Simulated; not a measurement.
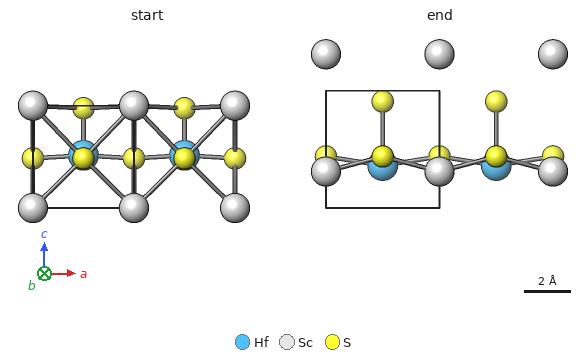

The structure of solid HfScS3 (built on the tetragonal perovskite type) (coarse preliminary run) before (left) and after (right) a relaxation, at one scale.

The picture is a ball-and-stick view of the cell of the calculation, repeated 2 × 1 × 1 with one cell outlined, seen along the b axis.

Case: tetragonal perovskite type (P4mm, No. 99).

These are results of DFT PBE, scalar-relativistic, plane waves, PAW, not measurements. (plane-wave cutoff 420 eV; k-point mesh 4 × 4 × 4; occupations gaussian; smearing width 0.1 eV; no spin polarisation; cell and atoms relaxed; force threshold 0.04 eV/Å; at most 70 steps)

> Summarise the run.

Over 15 accepted moves (18 points after the start) the energy falls by 1015 meV per atom. Largest force component: 7.2 eV/Å at the start, 0.0028 eV/Å at the end. Pressure: 41.63 GPa at the start and −0.01 GPa at the end. The line search rejected the trial step at point 10 of the run, counted from 0. The SCF was repeated twice at an unchanged geometry on a basis and grid sized afresh for the cell, which shifted the energy by 6.5 meV per atom at most. The atom that moves furthest relative to the cell is the Sc atom (1.60 Å along +c). Largest moves by element: Sc 1.60 Å, Hf 0.78 Å, S 0.35 Å. Cell: a = b 4.424 → 4.972 Å (+12.4 %), c 4.480 → 5.135 Å (+14.6 %). Volume +44.8 %. Among the contacts that change: S–Sc 3.196 → 5.119 Å, S–Sc 3.130 → 4.080 Å, Hf–S 2.061 → 2.800 Å, S–Sc 3.100 → 2.572 Å. Near contacts open, among them: S–Sc (3.13 → 4.08 Å), S–Sc (3.20 → 5.12 Å). Bond angles that change, for instance: Sc–S–Sc 91.0° → 150.3°, S–Sc–S 91.0° → 150.3°, S–Sc–S 60.6° → 86.2°. The space group stays P4mm (No. 99).

The PBE cell relaxation behind this (5 atoms in its input) took 1.7 min (wall time) on one thread of Arm Neoverse V2, with a peak memory of 0.39 GiB. Launch command: `dft run input.yaml --threads 1 --pin off --max-ram 2560MiB --backend cpu --events-out ev --progress --plain --runs-dir out`. The host was shared with other jobs. The program was a development build.
